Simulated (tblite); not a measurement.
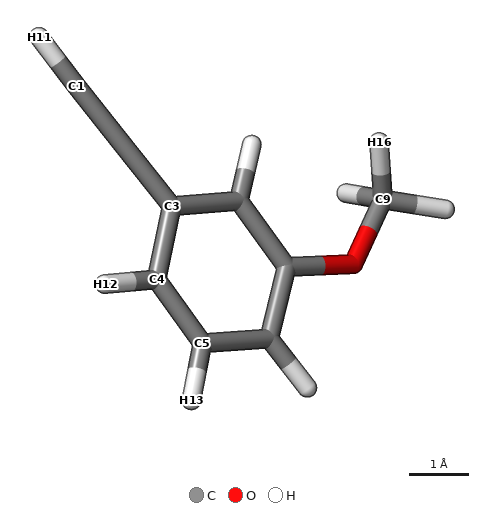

This is the input geometry for a relaxation of C₉H₈O. Style: stick. Shown at a tilt.

All numbers below come from GFN2-xTB geometry optimisation, gas phase in tblite.

```xyz
18

C     3.0878   -1.6977    1.5898
C     2.2754   -0.9604    1.0338
C     1.3373   -0.1058    0.3996
C     1.7275    1.1379   -0.0896
C     0.8964    2.0102   -0.6988
C    -0.4415    1.6746   -0.8897
C    -0.8753    0.4443   -0.4228
O    -2.2023    0.1505   -0.6147
C    -2.8745   -1.0175   -0.2434
C    -0.0016   -0.4437    0.2237
H     3.7726   -2.3576    2.0724
H     2.7621    1.4138    0.0497
H     1.1879    2.9833   -1.0768
H    -1.1420    2.3277   -1.3770
H    -2.5982   -1.7965   -0.9964
H    -2.5936   -1.4370    0.7530
H    -3.9965   -0.9096   -0.3115
H    -0.3301   -1.4102    0.5871
```

**What does the optimiser find from here?**

Over 67 geometry steps the energy falls by 34.8 kJ/mol. The largest move after the best rigid fit is that of H15, 0.43 Å. By element the largest moves are H 0.43 Å, C 0.16 Å, O 0.05 Å. Some distances before and after: C9–H17 1.129 → 1.089 Å, C4–C5 1.350 → 1.384 Å, C1–C2 1.230 → 1.200 Å, C9–H15 1.118 → 1.095 Å. Among the angles between lasting bonds that change: C7–O8–C9 127.3° → 118.6°, O8–C9–H17 112.5° → 105.7°, O8–C9–H15 106.5° → 111.6°. Cost: 1.3 s on 1 thread of Intel(R) Xeon(R) Processor @ 2.50GHz, on a shared host.

History of the run:

```tsv
step	E − E(0), kJ/mol
0	0.00
1	-1.62
2	-18.33
3	-23.68
4	-26.74
5	-29.25
6	-29.94
7	-30.75
8	-31.03
9	-31.28
10	-31.45
13	-31.84
16	-32.23
19	-32.67
22	-33.19
25	-33.56
28	-33.85
31	-34.09
34	-34.28
37	-34.48
40	-34.69
43	-34.74
46	-34.76
49	-34.77
52	-34.79
55	-34.80
58	-34.81
61	-34.82
64	-34.83
67	-34.84
```

Final geometry:

```xyz
18

C     2.9490   -1.7441    1.5222
C     2.1968   -0.9765    0.9872
C     1.3039   -0.0750    0.3578
C     1.7550    1.1638   -0.0876
C     0.8647    2.0292   -0.6989
C    -0.4581    1.6735   -0.8669
C    -0.9169    0.4306   -0.4224
O    -2.2383    0.1768   -0.6381
C    -2.7639   -1.0569   -0.2150
C    -0.0320   -0.4440    0.1909
H     3.6098   -2.4115    1.9897
H     2.7908    1.4369    0.0471
H     1.2055    2.9924   -1.0488
H    -1.1616    2.3401   -1.3400
H    -2.2772   -1.8970   -0.7212
H    -2.6706   -1.1833    0.8685
H    -3.8187   -1.0363   -0.4848
H    -0.3468   -1.4123    0.5488
```

After the run, drawn alike:

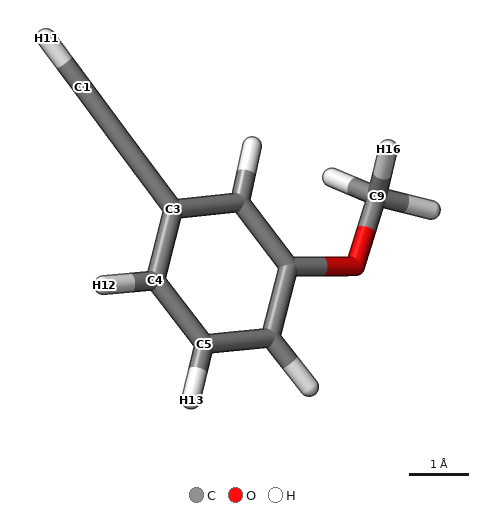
